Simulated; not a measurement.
# C2H7BO: molecular dynamics

Purpose: to follow the molecule's vibrations and see whether its bonds hold. The start is relaxed first. Runs: 40 steps of 4 fs under a Langevin thermostat at 500 K; 40 steps of 2.5 fs at constant energy, with velocities drawn for 500 K. SMILES of the start: CB(C)O.

Program: an electronic-structure code. Level of theory: RHF/def2-SVP. These are calculated values, not measurements.

### Step 1. Starting point

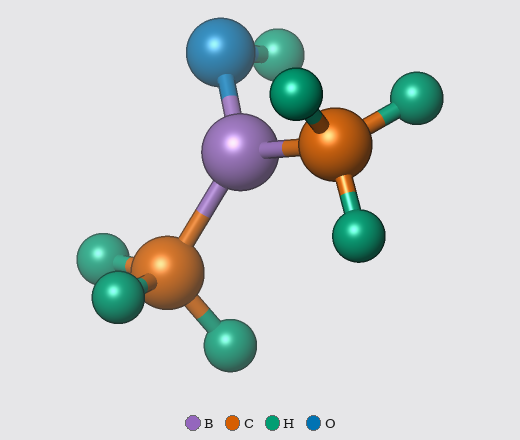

Start, viewed from a free direction; boron purple, carbon orange, hydrogen teal, oxygen blue.

Coordinates:

```xyz
11

B     0.0000    0.0000    0.0000
C     0.0000    0.0000    1.6000
H    -0.9996   -0.3092    1.9705
H     0.7676   -0.7111    1.9705
H     0.2320    1.0203    1.9705
O     1.2211    0.0000   -0.7050
H     1.5209   -0.9519   -0.8599
C    -1.3856    0.0000   -0.8000
H    -1.9458   -0.9305   -0.5708
H    -1.9898    0.8797   -0.4946
H    -1.1839    0.0508   -1.8903
```

### Step 2. Relaxing the start

File input.yaml:

```yaml
crystal:
  periodic: [false, false, false]
  atoms:
    - { symbol: B, position_ang: [0.0, 0.0, 0.0] }
    - { symbol: C, position_ang: [0.0, 0.0, 1.6] }
    - { symbol: H, position_ang: [-0.9996, -0.3092, 1.9705] }
    - { symbol: H, position_ang: [0.7676, -0.7111, 1.9705] }
    - { symbol: H, position_ang: [0.232, 1.0203, 1.9705] }
    - { symbol: O, position_ang: [1.2211, 0.0, -0.705] }
    - { symbol: H, position_ang: [1.5209, -0.9519, -0.8599] }
    - { symbol: C, position_ang: [-1.3856, 0.0, -0.8] }
    - { symbol: H, position_ang: [-1.9458, -0.9305, -0.5708] }
    - { symbol: H, position_ang: [-1.9898, 0.8797, -0.4946] }
    - { symbol: H, position_ang: [-1.1839, 0.0508, -1.8903] }
basis:
  gaussian: { orbitals: def2-SVP }
hamiltonian:
  xc: hf
relax:
  f_tol: 0.02
  max_steps: 40
output:
  orbitals: {}
```

Command:

```console
dft run input.yaml --threads 1 --pin off --max-ram 2048MiB --backend cpu --events-out ev --progress --plain --runs-dir out
```

What it wrote, cut to the lines that bear on the results:

```text
Warning: RAYON_NUM_THREADS=1 ignored (pool sized by the plan → 1); use --threads N
[...]
Functional definition: HF
[...]
1018 factors; integrals over basis functions are off by at most 4.4e-4 eV
[...]
mean field -4878.25633757 eV, -179.2726138047 hartree, gradient 3.1e-5 eV, S^2 0.000000; 0 other end points of the search recorded, 0 dependent functions left out
[...]
reference -4878.25633757 eV, -179.2726138047 hartree; 16, 16 occupied and 75, 75 virtual orbitals, 1018 factors
relax step   1: F+E_penalty+E_count = -4878.25633757 eV  Δ(F+E_penalty+E_count) = +0.000e0 eV  max|allowed force component| = 3.079e0 eV/Å  Δτ_max = 0.0000 Å  (25 SCF iters, accepted)
[...]
relax step   3: F+E_penalty+E_count = -4878.48019886 eV  Δ(F+E_penalty+E_count) = -3.326e-2 eV  max|allowed force component| = 5.213e-1 eV/Å  Δτ_max = 0.0763 Å  (23 SCF iters, accepted)
[...]
relax step   5: F+E_penalty+E_count = -4878.73645878 eV  Δ(F+E_penalty+E_count) = -1.614e-1 eV  max|allowed force component| = 1.587e0 eV/Å  Δτ_max = 0.2000 Å  (29 SCF iters, accepted)
[...]
relax step   7: F+E_penalty+E_count = -4878.92121999 eV  Δ(F+E_penalty+E_count) = +2.281e-2 eV  max|allowed force component| = 2.748e0 eV/Å  Δτ_max = 0.1746 Å  (28 SCF iters, rejected (line search))
[...]
relax step   9: F+E_penalty+E_count = -4879.01783344 eV  Δ(F+E_penalty+E_count) = -2.513e-2 eV  max|allowed force component| = 1.233e-1 eV/Å  Δτ_max = 0.0998 Å  (22 SCF iters, accepted)
[...]
relax step  10: F+E_penalty+E_count = -4878.98553861 eV  Δ(F+E_penalty+E_count) = +3.229e-2 eV  max|allowed force component| = 9.092e-1 eV/Å  Δτ_max = 0.0629 Å  (22 SCF iters, rejected (line search))
[...]
relax step  11: F+E_penalty+E_count = -4879.02000153 eV  Δ(F+E_penalty+E_count) = -2.168e-3 eV  max|allowed force component| = 1.967e-2 eV/Å  Δτ_max = 0.0314 Å  (22 SCF iters, accepted)
[...]
1018 factors; integrals over basis functions are off by at most 4.1e-4 eV
```

### Step 3. The log goes on: start relaxed

The log, continued, cut to the lines that bear on the results:

```text
mean field -4879.02041331 eV, -179.3006930704 hartree, gradient 1.7e-5 eV, S^2 0.000000; 0 other end points of the search recorded, 0 dependent functions left out
[...]
reference -4879.02041331 eV, -179.3006930704 hartree; 16, 16 occupied and 75, 75 virtual orbitals, 1018 factors
relax step  12: F+E_penalty+E_count = -4879.02041331 eV  Δ(F+E_penalty+E_count) = -4.118e-4 eV  max|allowed force component| = 4.196e-2 eV/Å  Δτ_max = 0.0272 Å  (22 SCF iters, accepted)
[...]
relax step  18: F+E_penalty+E_count = -4879.02175600 eV  Δ(F+E_penalty+E_count) = -4.078e-5 eV  max|allowed force component| = 1.587e-2 eV/Å  Δτ_max = 0.0158 Å  (22 SCF iters, accepted)
[...]
relax step  19: F+E_penalty+E_count = -4879.02177379 eV  Δ(F+E_penalty+E_count) = -1.779e-5 eV  max|allowed force component| = 9.172e-3 eV/Å  Δτ_max = 0.0204 Å  (22 SCF iters, accepted)
[...]
Atom 1 at     0.051648    -0.047296     1.515103 Å, force    -0.000310     0.002821     0.006581 eV/Å
Atom 2 at    -0.793688    -0.529883     2.013240 Å, force     0.004702     0.002350    -0.001504 eV/Å
Atom 3 at     0.974720    -0.455514     1.936606 Å, force    -0.005060     0.001875    -0.001280 eV/Å
Atom 4 at     0.003498     1.012817     1.789212 Å, force     0.000883    -0.009172    -0.002288 eV/Å
Atom 5 at     1.010626    -0.532570    -0.819750 Å, force     0.002843     0.000224     0.001298 eV/Å
Atom 6 at     1.798534    -0.708795    -0.331178 Å, force    -0.003873    -0.001916    -0.000228 eV/Å
Atom 7 at    -1.424298     0.090028    -0.827413 Å, force    -0.004201    -0.003451     0.002284 eV/Å
Atom 8 at    -2.061578    -0.796951    -0.728579 Å, force     0.000309     0.001874    -0.000986 eV/Å
Atom 9 at    -1.984847     0.923035    -0.395306 Å, force     0.001003    -0.001963    -0.000883 eV/Å
Atom 10 at    -1.278264     0.272715    -1.893082 Å, force     0.000773    -0.000467     0.000794 eV/Å
Dipole moment:     0.154944    -0.021312     0.277501 e Å
```

Run time: 19 s. Hardware: 1 thread of Intel Xeon 6975P-C (Granite Rapids), shared host; peak memory 0.18 GiB.

Relaxation path:

| step | energy from step 1 (eV) | largest force component (eV/Å) |
| --- | --- | --- |
| 1 | 0.0000 | 3.0793 |
| 2 | -0.1906 | 1.1310 |
| 3 | -0.2239 | 0.5213 |
| 4 | -0.3187 | 0.7931 |
| 5 | -0.4801 | 1.5869 |
| 6 | -0.6877 | 0.6084 |
| 7x | -0.6649 | 2.7478 |
| 8 | -0.7364 | 0.7999 |
| 9 | -0.7615 | 0.1233 |
| 10x | -0.7292 | 0.9092 |
| 11 | -0.7637 | 0.0197 |
| 12 | -0.7641 | 0.0420 |
| 13 | -0.7646 | 0.0611 |
| 14 | -0.7651 | 0.0553 |
| 15 | -0.7653 | 0.0300 |
| 16 | -0.7654 | 0.0050 |
| 17x | -0.7653 | 0.0455 |
| 18 | -0.7654 | 0.0159 |
| 19 | -0.7654 | 0.0092 |

Step 1 is the start. 3 steps were tried and not accepted (7, 10, 17; marked x where the table lists them).

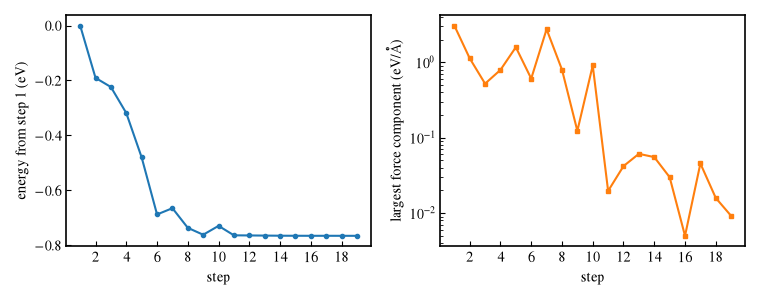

How energy and force went from step to step.

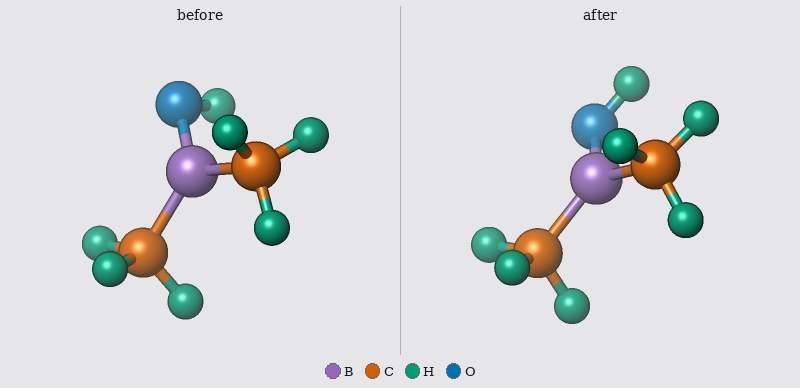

Before and after, at one scale.

After: Bond lengths: B1–C2 1.592 Å, C2–H3 1.093 Å, C2–H4 1.094 Å, C2–H5 1.096 Å, B1–O6 1.355 Å, O6–H7 0.944 Å, B1–C8 1.585 Å, C8–H9 1.097 Å, C8–H10 1.093 Å, C8–H11 1.091 Å. Angles (14 of 16 angles, heavy atoms first): C2–B1–O6 121.2°, C2–B1–C8 121.5°, O6–B1–C8 117.3°, B1–C2–H3 111.2°, B1–C2–H4 114.3°, B1–C2–H5 109.0°, B1–O6–H7 114.9°, B1–C8–H9 108.6°, B1–C8–H10 112.4°, B1–C8–H11 112.4°, H3–C2–H4 108.2°, H3–C2–H5 106.2°, H4–C2–H5 107.6°, H9–C8–H10 106.4°.

### Step 4. Run 1

40 steps of 4 fs under a Langevin thermostat at 500 K, from the relaxed start.

File input.yaml:

```yaml
crystal:
  periodic: [false, false, false]
  atoms:
    - { symbol: B, position_ang: [-0.059452, -0.179486, -0.067952] }
    - { symbol: C, position_ang: [0.051648, -0.047296, 1.515103] }
    - { symbol: H, position_ang: [-0.793688, -0.529883, 2.01324] }
    - { symbol: H, position_ang: [0.97472, -0.455514, 1.936606] }
    - { symbol: H, position_ang: [0.003498, 1.012817, 1.789212] }
    - { symbol: O, position_ang: [1.010626, -0.53257, -0.81975] }
    - { symbol: H, position_ang: [1.798534, -0.708795, -0.331178] }
    - { symbol: C, position_ang: [-1.424298, 0.090028, -0.827413] }
    - { symbol: H, position_ang: [-2.061578, -0.796951, -0.728579] }
    - { symbol: H, position_ang: [-1.984847, 0.923035, -0.395306] }
    - { symbol: H, position_ang: [-1.278264, 0.272715, -1.893082] }
basis:
  gaussian: { orbitals: def2-SVP }
hamiltonian:
  xc: hf
md:
  timestep: 4.0
  n_steps: 40
  ensemble: nvt_langevin
  temperature: 500.0
  initial_velocities: maxwell_boltzmann
  seed: 775030
  friction: 0.01
```

Command:

```console
dft run input.yaml --threads 1 --pin off --max-ram 2048MiB --backend cpu --events-out ev --progress --plain --runs-dir out
```

What it wrote, cut to the lines that bear on the results:

```text
Warning: RAYON_NUM_THREADS=1 ignored (pool sized by the plan → 1); use --threads N
[...]
[... 1 set-up line as earlier in the session ...]
[...]
1018 factors; integrals over basis functions are off by at most 4.1e-4 eV
[...]
mean field -4879.02177345 eV, -179.3007430547 hartree, gradient 2.6e-5 eV, S^2 0.000000; 0 other end points of the search recorded, 0 dependent functions left out
[...]
reference -4879.02177345 eV, -179.3007430547 hartree; 16, 16 occupied and 75, 75 virtual orbitals, 1018 factors
md step     0: t =     0.00 fs  T =   454.5 K  F+E_penalty+E_count = -4879.02177345 eV  E_kin = 0.646300 eV  (24 SCF iters)
[...]
md step    10: t =    40.00 fs  T = 107999.2 K  F+E_penalty+E_count = -4818.16084458 eV  E_kin = 153.559707 eV  (139 SCF iters)
[...]
md step    20: t =    80.00 fs  T = 49048.9 K  F+E_penalty+E_count = -4809.77924224 eV  E_kin = 69.740643 eV  (680 SCF iters)
[...]
Atom 1 at     2.118443     1.897443    -2.906081 Å, force     7.619455    -4.792277    -4.836188 eV/Å
Atom 2 at   -43.257031   -31.502267    14.297841 Å, force     0.000735     0.000241    -0.001046 eV/Å
Atom 3 at    11.276784   -17.900742    36.191976 Å, force     0.001017    -0.000041     0.000166 eV/Å
Atom 4 at    -5.427981    22.625713     6.511918 Å, force     0.003921    -0.012366    -0.005346 eV/Å
Atom 5 at    -4.199975    -1.383681    -4.354106 Å, force     0.000756     0.000390     0.000175 eV/Å
Atom 6 at    93.689514   -21.198901    49.673753 Å, force    -0.001017     0.000041    -0.000166 eV/Å
Atom 7 at     2.589462    10.997866     4.824495 Å, force    -0.000019    -0.000122    -0.000116 eV/Å
Atom 8 at   -38.446015   -58.477690     1.121131 Å, force     0.015984     0.010836    -0.008138 eV/Å
Atom 9 at   -24.307566   -48.893115    -6.077280 Å, force    -0.015984    -0.010836     0.008138 eV/Å
Atom 10 at    -1.235207   -17.715277   -45.519417 Å, force    -0.000735    -0.000241     0.001046 eV/Å
Dipole moment:    -0.368911     0.515419     0.300243 e Å
```

Wall time 2 min (1 thread of Intel Xeon 6975P-C (Granite Rapids), shared host); peak memory 0.19 GiB.

### Step 5. The trajectory

The trajectory, every 2 steps (energies from step 0):

| time (fs) | T (K) | potential energy change (meV/atom) |
| --- | --- | --- |
| 0.0 | 455 | 0.0 |
| 8.0 | 11305 | 761.4 |
| 16.0 | 137077 | 3963.9 |
| 24.0 | 131189 | 4617.2 |
| 32.0 | 128931 | 5354.5 |
| 40.0 | 107999 | 5532.8 |
| 48.0 | 90824 | 5595.0 |
| 56.0 | 79187 | 5463.6 |
| 64.0 | 65885 | 5486.7 |
| 72.0 | 61152 | 5959.0 |
| 80.0 | 49049 | 6294.8 |
| 88.0 | 40542 | 6430.3 |
| 96.0 | 34077 | 6453.8 |
| 104.0 | 29190 | 6422.8 |
| 112.0 | 25963 | 6353.0 |
| 120.0 | 21585 | 6457.4 |
| 128.0 | 18485 | 6361.5 |
| 136.0 | 15113 | 6414.7 |
| 144.0 | 13559 | 6405.5 |
| 152.0 | 12136 | 6357.0 |
| 160.0 | 10544 | 6420.9 |

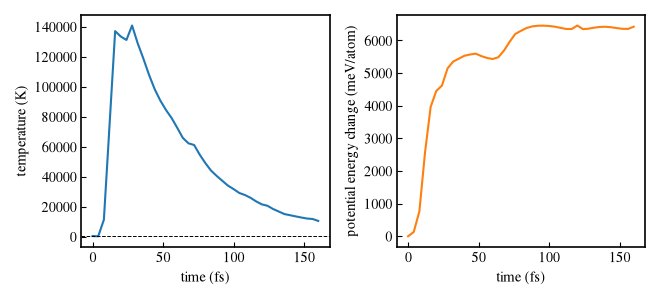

Time series of the run, each on its own scale. The dashed line is the set temperature.

Bonds that form or break, judged by distance (formed within 1.15 times the sum of covalent radii and held on average over 12 fs, broken when stretched by half; pairs already stretched at the start don't count as bonds):

| time (fs) | bond | event |
| --- | --- | --- |
| 12.0 | C2–H3 | breaks |
| 12.0 | C2–H5 | breaks |
| 12.0 | C8–H9 | breaks |
| 16.0 | O6–H7 | breaks |
| 16.0 | C8–H11 | breaks |
| 20.0 | C2–H4 | breaks |
| 28.0 | C8–H10 | breaks |
| 32.0 | B1–C8 | breaks |
| 80.0 | B1–O6 | breaks |

On run 1: The temperature runs away to 140806 K: the integration has become unstable, and nothing after that is physical.

### Step 6. Run 2

40 steps of 2.5 fs at constant energy, with velocities drawn for 500 K, from the relaxed start.

Edit input.yaml of step 4 so:

```diff
@@ -19,8 +19,7 @@
 md:
-  timestep: 4.0
+  timestep: 2.5
   n_steps: 40
-  ensemble: nvt_langevin
+  ensemble: nve
   temperature: 500.0
   initial_velocities: maxwell_boltzmann
-  seed: 775030
-  friction: 0.01
+  seed: 772420
```

Command:

```console
dft run input.yaml --threads 1 --pin off --max-ram 2048MiB --backend cpu --events-out ev --progress --plain --runs-dir out
```

What it wrote, cut to the lines that bear on the results:

```text
Warning: RAYON_NUM_THREADS=1 ignored (pool sized by the plan → 1); use --threads N
[...]
[... 1 set-up line as earlier in the session ...]
[...]
1018 factors; integrals over basis functions are off by at most 4.1e-4 eV
[...]
mean field -4879.02177345 eV, -179.3007430547 hartree, gradient 2.6e-5 eV, S^2 0.000000; 0 other end points of the search recorded, 0 dependent functions left out
[...]
reference -4879.02177345 eV, -179.3007430547 hartree; 16, 16 occupied and 75, 75 virtual orbitals, 1018 factors
md step     0: t =     0.00 fs  T =   500.0 K  F+E_penalty+E_count = -4879.02177345 eV  E_kin = 0.581670 eV  conserved = -4878.44010346 eV  (24 SCF iters)
[...]
md step    10: t =    25.00 fs  T =   248.5 K  F+E_penalty+E_count = -4878.55866491 eV  E_kin = 0.289128 eV  conserved = -4878.26953645 eV  (29 SCF iters)
[...]
Atom 1 at    -0.296420     0.064938     1.403275 Å, force     0.997125     2.364532     1.150796 eV/Å
Atom 2 at     0.030242    -0.639323     2.127987 Å, force    -0.029089    -1.104507     0.485665 eV/Å
Atom 3 at     7.840822    -3.421820     4.776040 Å, force    -0.076342     0.033679    -0.033500 eV/Å
Atom 4 at    -0.257957     1.089340     1.883623 Å, force    -0.661074    -1.186952    -0.895184 eV/Å
Atom 5 at     0.979032    -0.474440    -0.675278 Å, force    -0.951035     0.338276     0.064588 eV/Å
Atom 6 at     1.772550    -0.453395    -0.149613 Å, force    -0.629477    -0.137218    -0.009099 eV/Å
Atom 7 at    -1.480314     0.091772    -1.038026 Å, force    -2.049018     0.466738    -0.404855 eV/Å
Atom 8 at    -2.377671    -0.196628    -0.391926 Å, force     0.885629     0.446756    -1.417995 eV/Å
Atom 9 at    -1.707000     1.033904    -1.647186 Å, force     0.641687    -1.009655     1.470140 eV/Å
Atom 10 at    -1.280970    -0.637245    -1.803959 Å, force    -0.568110    -0.766222    -0.580492 eV/Å
Dipole moment:    -2.303960     1.106310    -0.884523 e Å
```

It took 38 s on 1 thread of Intel Xeon 6975P-C (Granite Rapids), shared host; peak memory 0.17 GiB.

### Step 7. Frames and traces

One step in 3; energies are changes from step 0:

| time (fs) | T (K) | potential energy change (meV/atom) | total energy change (meV/atom) |
| --- | --- | --- | --- |
| 0.0 | 500 | 0.0 | 0.00 |
| 7.5 | 142 | 61.9 | 24.11 |
| 15.0 | 235 | 41.6 | 13.51 |
| 22.5 | 371 | 36.5 | 22.90 |
| 30.0 | 307 | 58.9 | 38.46 |
| 37.5 | 307 | 81.5 | 61.07 |
| 45.0 | 911 | 33.9 | 77.32 |
| 52.5 | 4104 | 613.0 | 994.19 |
| 60.0 | 2027 | 824.9 | 986.41 |
| 67.5 | 1370 | 890.7 | 982.79 |
| 75.0 | 1172 | 917.0 | 988.03 |
| 82.5 | 1039 | 927.6 | 984.63 |
| 90.0 | 1013 | 931.5 | 985.80 |
| 97.5 | 912 | 940.6 | 984.12 |
| 100.0 | 877 | 945.7 | 985.55 |

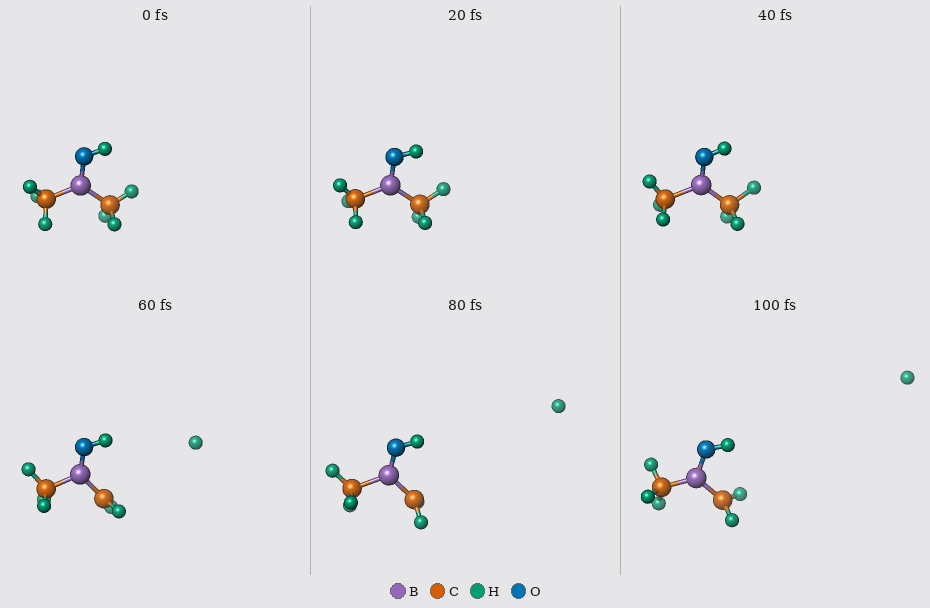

Six frames of the run, seen from a chosen angle. Sticks join atoms within a bonding distance in each frame.

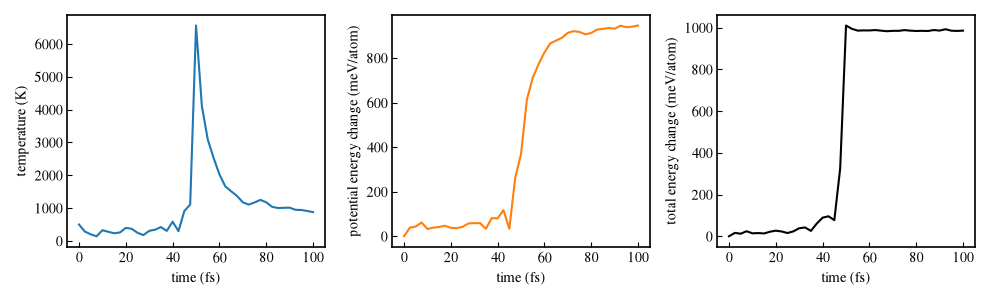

Traces against time; each panel has its own scale.

Bonds that form or break, judged by distance (formed within 1.15 times the sum of covalent radii and held on average over 10 fs, broken when stretched by half; pairs already stretched at the start don't count as bonds):

| time (fs) | bond | event |
| --- | --- | --- |
| 50.0 | C2–H4 | breaks |

[end of part 1 of 2]
